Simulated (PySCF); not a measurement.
C$_{2}$H$_{13}$O$_{2}$PSi$_{3}$

Input

```
{"job": {"kind": "nmr", "xc": "PBE0", "basis": "pcSseg-1"}, "charge": 0, "multiplicity": 1}
C      4.162629     0.169414    -0.915042
O      2.973985     0.617161    -0.341039
Si     1.559165    -0.169918    -0.308109
P      0.296076     1.343402     0.701288
Si    -1.381417    -0.044341     1.177285
C     -2.741740     0.916624     2.085629
O     -1.940494    -0.621772    -0.233552
Si    -2.396002    -0.425032    -1.776814
H      4.492018    -0.760868    -0.447090
H      4.922340     0.936817    -0.767684
H      4.030214    -0.008389    -1.984188
H      1.062768    -0.448023    -1.660273
H      1.719744    -1.472082     0.358296
H      0.891131     1.255339     1.945576
H     -1.034093    -1.288125     1.873125
H     -3.007932     1.820844     1.544680
H     -2.419266     1.210546     3.079180
H     -3.637743     0.312904     2.190218
H     -1.627193     0.664129    -2.376390
H     -2.107644    -1.719775    -2.387944
H     -3.825470    -0.117210    -1.757623
```

Command:

```sh
OMP_NUM_THREADS=1 python probes_run.py task.json out
```

Geometry: GFN2-xTB.

All numbers below come from PBE0/pcSseg-1, SCF density, gas phase, non-relativistic in PySCF 2.14.0.

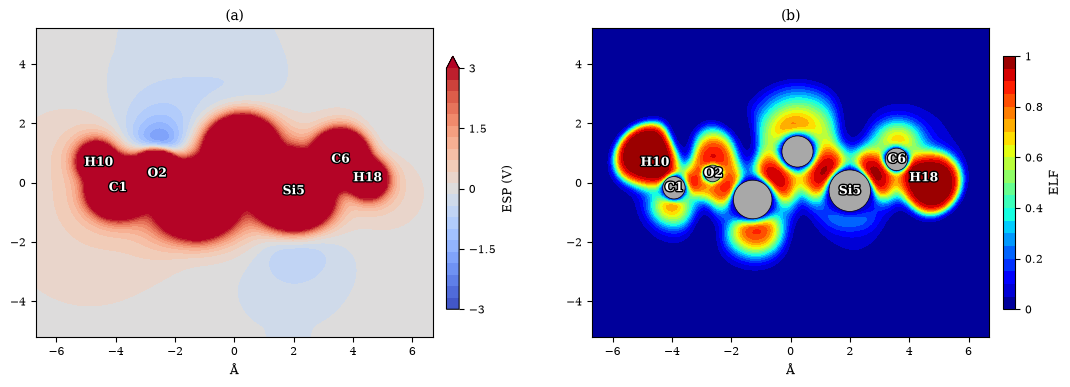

Figure 1. (a) electrostatic potential; (b) electron localisation function on the plane of atoms Si5, C6 and H18. Grey discs cover the atomic cores in the ELF map.

Interpret the plot.

Answer.
- Atoms in the plane: C, O, Si and H.
- C–O (1.39 Å): the ELF peaks at about 0.90 between the atoms (a shared but strongly polarised pair).
- C–Si (1.90 Å): the ELF peaks at about 0.95 between the atoms (a shared electron pair).
- C–H (1.09 Å): the ELF climbs to about 1 towards the hydrogen, as it does in any bond to H: a covalent bond by its length.
- The ELF also peaks beside O2, away from the bonds: lone-pair regions.
- In this plane, outside the dense part of the molecule, the potential is most negative (−1.8 V) near O2.

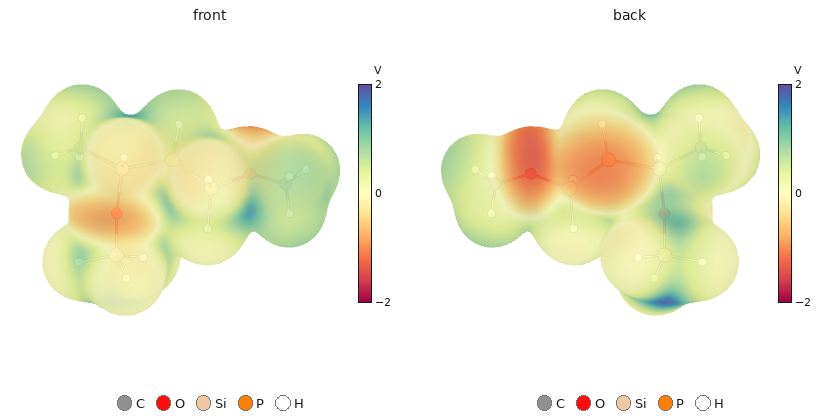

Figure 2. The molecular electrostatic potential painted on the density surface at 0.002 e/bohr³, seen from the front and from behind; red is negative and blue positive.

Describe the electrostatic potential map.

Answer. The most negative region (about −1.3 V) lies over O2, the most positive (about +1.6 V) over Si8. O2 is a likely acceptor of a hydrogen bond.

What dipole moment does the calculation give?

Answer. Its dipole moment is 0.92 D.

Run time: the PBE0/pcSseg-1 NMR shielding run behind this (21 atoms in its input) needed 61 s on one thread of Arm Neoverse V2, with a peak memory of 1.1 GiB. The host was shared with other jobs.
